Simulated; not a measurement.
C$_{2}$H$_{5}$Ga

The calculation's input:

```
crystal:
  periodic: [false, false, false]
  atoms:
    - {symbol: C, position_ang: [-0.794238, 1.188387, 0.321918]}
    - {symbol: C, position_ang: [0.531635, 0.843615, 0.999867]}
    - {symbol: Ga, position_ang: [0.314014, 0.468513, 2.998595]}
    - {symbol: H, position_ang: [-1.522001, 0.375180, 0.413343]}
    - {symbol: H, position_ang: [-1.258472, 2.076735, 0.763117]}
    - {symbol: H, position_ang: [-0.683443, 1.391278, -0.748369]}
    - {symbol: H, position_ang: [0.990074, -0.035199, 0.526034]}
    - {symbol: H, position_ang: [1.253642, 1.662048, 0.873674]}
basis:
  gaussian: {orbitals: def2-TZVPD}
total_charge: 0
hamiltonian: {xc: {name: PBE0}}
output: {forces: true, orbitals: {seedname: orbitals}}
```

Command:

```sh
dft run input.yaml --threads 2 --pin off --max-ram 4350MiB --events-out events.jsonl --progress --plain --runs-dir runs
```

Geometry: PBE0-D4/def2-TZVP.

Method: isolated molecule in a Gaussian basis; Kohn-Sham density functional theory, functional PBE0.

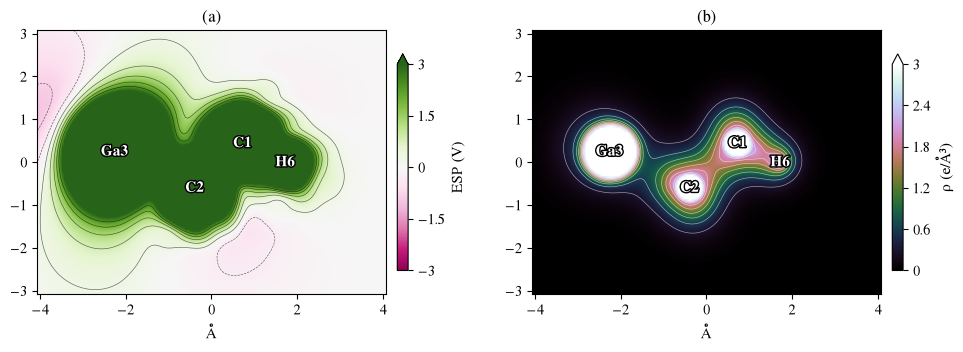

Figure 1. (a) molecular electrostatic potential; (b) electron density on the plane of atoms C1, C2 and Ga3.

Question: Describe what can be read from this map.

Answer: The plane passes through C, Ga and H nuclei. C–C (1.53 Å): ρ at the midpoint is about 1.6 e/Å³. C–Ga (2.05 Å): ρ is about 0.71 e/Å³ halfway. C–H (1.09 Å): ρ is about 2 e/Å³ halfway. In this plane, outside the dense part of the molecule, the potential is most negative (−1.0 V) near C2.

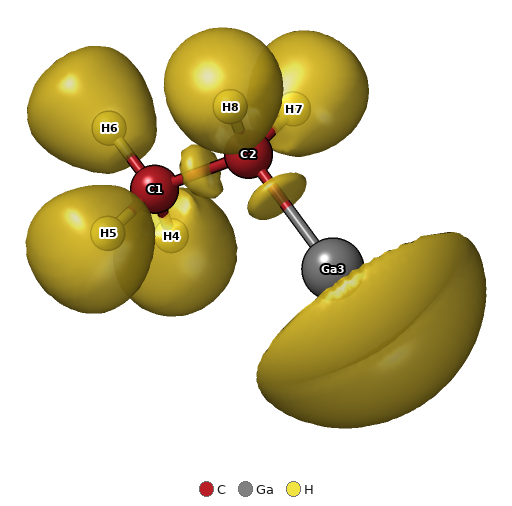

Figure 2. Isosurface of the ELF at 0.85 (yellow), seen at a tilt. Only the valence region is drawn (cores and ρ < 0.01 e/Å³ removed).

Question: Describe the localisation domains.

Answer: The surface consists of one region between bonded C–C atoms (shared pairs), five regions around hydrogen nuclei, one lobe of the valence shell of C pointing towards Ga (polar bonds) and one lobe on Ga, pointing away from the bonds (lone pairs). Profiles from the grid: C–C (1.53 Å): the ELF peaks at about 0.95 between the atoms: a covalent bond. C–Ga (2.05 Å): the ELF peaks at about 0.95 in the valence shell of C, 0.7 Å from its nucleus, and is about 0.60 at the midpoint.

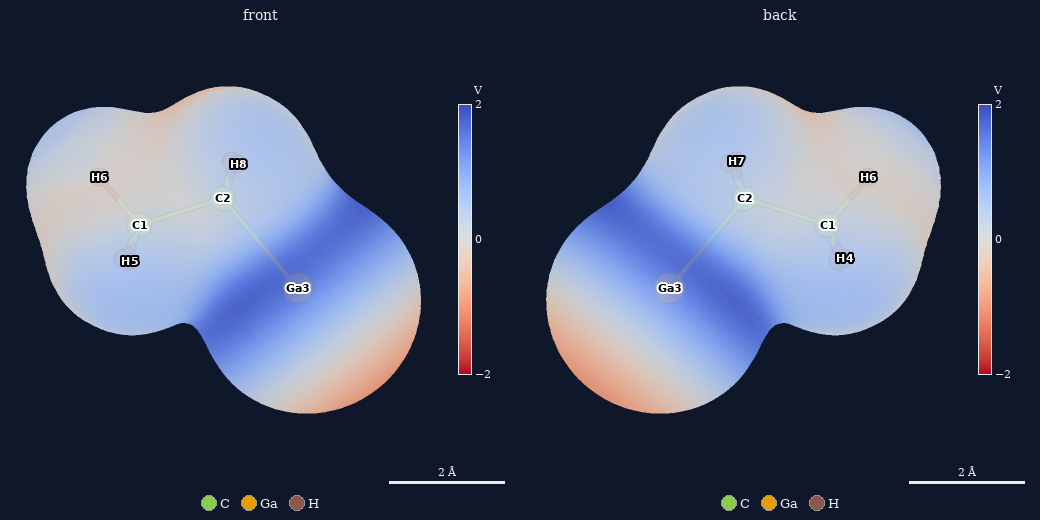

Figure 3. The molecular electrostatic potential painted on the density surface at 0.002 e/bohr³, seen from the front and from behind; red is negative and blue positive.

Question: Where is the surface potential most negative and most positive?

Answer: The most negative region (about −0.9 V) lies over C2, the most positive (about +1.7 V) over Ga3.

Question: What dipole moment does the calculation give?

Answer: Its dipole moment is 0.61 D.

The run behind this (8 atoms in its input) needed 16 s on 2 threads of AMD EPYC (Zen 3). The host was shared, so the time is rough. The program was a development build.
